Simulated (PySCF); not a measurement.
## Run report: C3H9ClGeO3, excited-state calculation

C3H9ClGeO3 (GeCl(OMe)3), computed with TDDFT PBE0/def2-SVPD, vertical, gas phase, core orbitals frozen in the response (PySCF 2.14.0).

The geometry comes from this level: PBE0-D3(BJ)/def2-SVP. It belongs to a series of runs on one base structure; here: ligand (all three): Me to OMe.

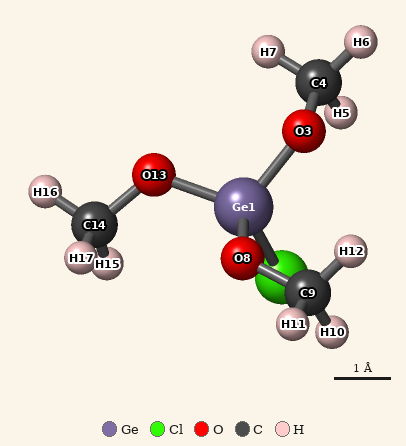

Figure 1. The input geometry (ball-and-stick view, seen at a tilt; atoms are numbered from 1 in the order of the input). Sticks mark near contacts.

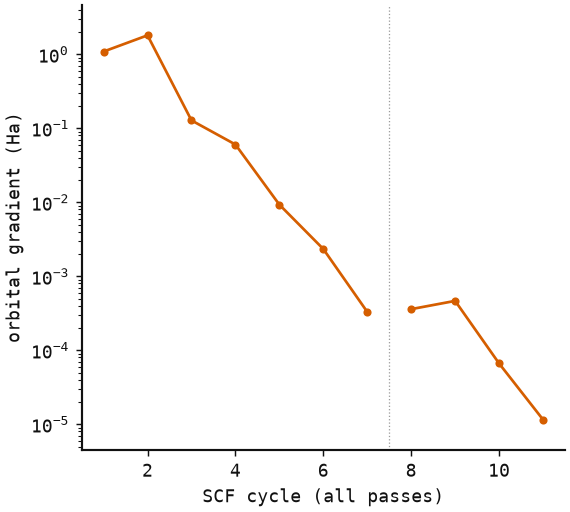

Figure 2. Convergence of the self-consistent field: orbital gradient against the SCF cycle. The dotted line marks the change from a coarse to the final integration grid. The first 7 cycles use a coarse grid, the final grid takes over at cycle 8, and the field converges after 11 cycles in all.

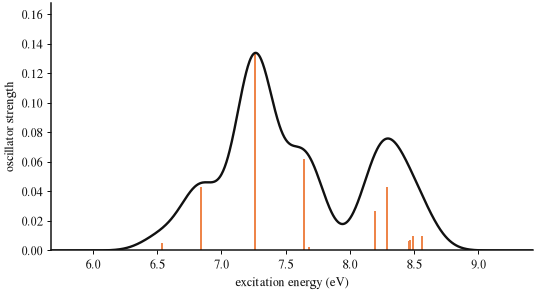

Figure 3. Computed excitations as sticks (degenerate states added up, dark ones marked on the axis), with a Gaussian envelope of 0.35 eV full width at half maximum, scaled to the tallest. Of the 15 states the lowest lies at 6.54 eV (f = 0.005); the strongest line is at 7.26 eV, or 171 nm (f = 0.134, summed over 2 states that lie within 0.004 eV).

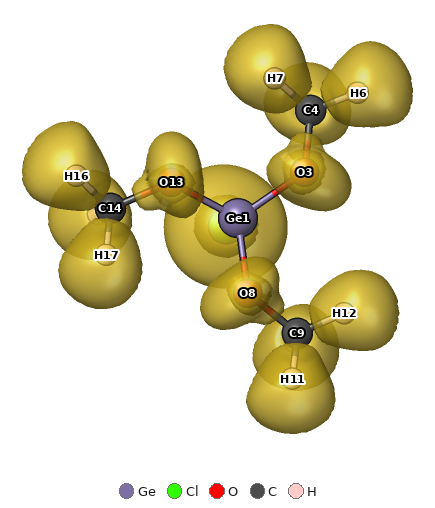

Figure 4. Isosurface of the electron localisation function at 0.75 (yellow), seen face on. Core shells and regions of very low density are left out. Values along some short contacts: Ge–O (1.74 Å): the ELF peaks at about 0.85 in the valence shell of O, 0.6 Å from its nucleus, and is about 0.35 at the midpoint.

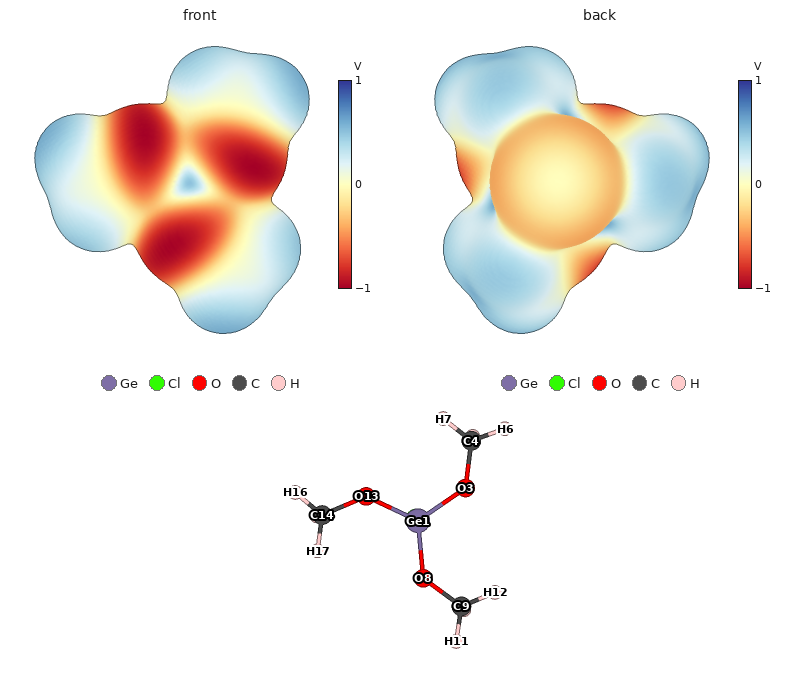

Figure 5. The electrostatic potential painted on the density surface at 0.001 e/bohr³, seen face on and from behind; red is negative and blue positive. The bare structure is drawn below in the same view.

These pictures come from the run below.

**Input file**
```
{"job": {"kind": "uv", "xc": "PBE0", "basis": "def2-SVPD", "ip": false, "nstates": 15}, "charge": 0, "multiplicity": 1}
Ge    -0.008069    -0.003505     0.080430
Cl    -0.011234    -0.016137     2.238180
O      1.636861    -0.070343    -0.497762
C      2.503961    -1.116045    -0.122199
H      2.609966    -1.189614     0.974461
H      3.493606    -0.901802    -0.551302
H      2.160396    -2.091099    -0.507933
O     -0.764814     1.461690    -0.490297
C     -0.270423     2.728697    -0.119622
H     -0.257093     2.861084     0.976468
H     -0.937947     3.488661    -0.551580
H      0.748740     2.899409    -0.506583
O     -0.888536    -1.389808    -0.508650
C     -2.234892    -1.608662    -0.154320
H     -2.370484    -1.657803     0.940403
H     -2.542239    -2.573423    -0.583844
H     -2.896328    -0.821910    -0.555599
```

The first line tells a small driver script what to run in PySCF; the rest is the geometry in Å.

Run as:
```bash
OMP_NUM_THREADS=1 python <driver script> task.json out
```

**The program's output**
```
coarse grid: 67064 points
cycle   1  E = -2881.0563428440  dE =  2.299e-01  |g| = 1.087e+00  |ddm| = 6.489e+00
cycle   2  E = -2880.6845110357  dE =  3.718e-01  |g| = 1.801e+00  |ddm| = 5.110e+00
cycle   3  E = -2881.2615511609  dE = -5.770e-01  |g| = 1.277e-01  |ddm| = 2.991e+00
cycle   4  E = -2881.2647055037  dE = -3.154e-03  |g| = 6.029e-02  |ddm| = 3.329e-01
cycle   5  E = -2881.2654496969  dE = -7.442e-04  |g| = 9.285e-03  |ddm| = 1.225e-01
cycle   6  E = -2881.2654672057  dE = -1.751e-05  |g| = 2.336e-03  |ddm| = 3.478e-02
cycle   7  E = -2881.2654683154  dE = -1.110e-06  |g| = 3.303e-04  |ddm| = 5.781e-03
final grid: 140384 points
cycle   8  E = -2881.2654228490  dE = -5.576e-08  |g| = 3.596e-04  |ddm| = 6.139e-03
cycle   9  E = -2881.2654228315  dE =  1.747e-08  |g| = 4.646e-04  |ddm| = 1.506e-03
cycle  10  E = -2881.2654228822  dE = -5.071e-08  |g| = 6.639e-05  |ddm| = 8.037e-04
cycle  11  E = -2881.2654228831  dE = -8.527e-10  |g| = 1.157e-05  |ddm| = 9.169e-05
converged SCF energy = -2881.2654228831

Static polarisability (au): isotropic 90.079, principal 85.632 92.200 92.406

Singlet excitations
state   eV       nm        f      main configurations
  1   6.5370    189.7   0.00489   H->L 0.96
  2   6.5419    189.5   0.00513   H-1->L 0.96
  3   6.8414    181.2   0.04312   H-2->L 0.94
  4   7.2614    170.7   0.06677   H-3->L 0.91
  5   7.2640    170.7   0.06710   H-4->L 0.91
  6   7.6458    162.2   0.06222   H-5->L 0.91
  7   7.6825    161.4   0.00118   H-6->L 0.91
  8   7.6844    161.3   0.00145   H-7->L 0.91
  9   8.1944    151.3   0.01336   H->L+1 0.70, H->L+2 0.09, H-1->L+3 0.09
 10   8.1956    151.3   0.01344   H-1->L+1 0.70, H->L+3 0.09, H-1->L+2 0.09
 11   8.2876    149.6   0.04311   H->L+2 0.33, H-2->L+1 0.32, H-1->L+3 0.30
 12   8.4610    146.5   0.00666   H-1->L+4 0.29, H-1->L+2 0.15, H->L+2 0.12
 13   8.4653    146.5   0.00728   H->L+4 0.31, H-1->L+2 0.14, H-1->L+3 0.12
 14   8.4936    146.0   0.00974   H->L+3 0.35, H-1->L+2 0.20, H-2->L+1 0.09
 15   8.5651    144.8   0.00972   H->L+4 0.39, H-1->L+2 0.09, H->L+1 0.09

Triplet excitations (Tamm-Dancoff, eV): 6.1816 6.1868 6.3230 6.7291
```

**Summary**

- outcome: converged
- total energy: −2881.265423 hartree
- HOMO: −8.51 eV
- LUMO: −0.55 eV
- dipole moment: 0.22 D
- mean polarisability: 90.08 a.u.
- lowest singlet excitation: 6.54 eV
- hardware: 1 CPU thread, shared host
- wall time: 2 min
- peak memory: 1.2 GiB

Spin–orbit coupling is left out, which matters for the heavy atoms.

Hardware: one thread of Arm Neoverse V2. The machine was shared with other jobs.
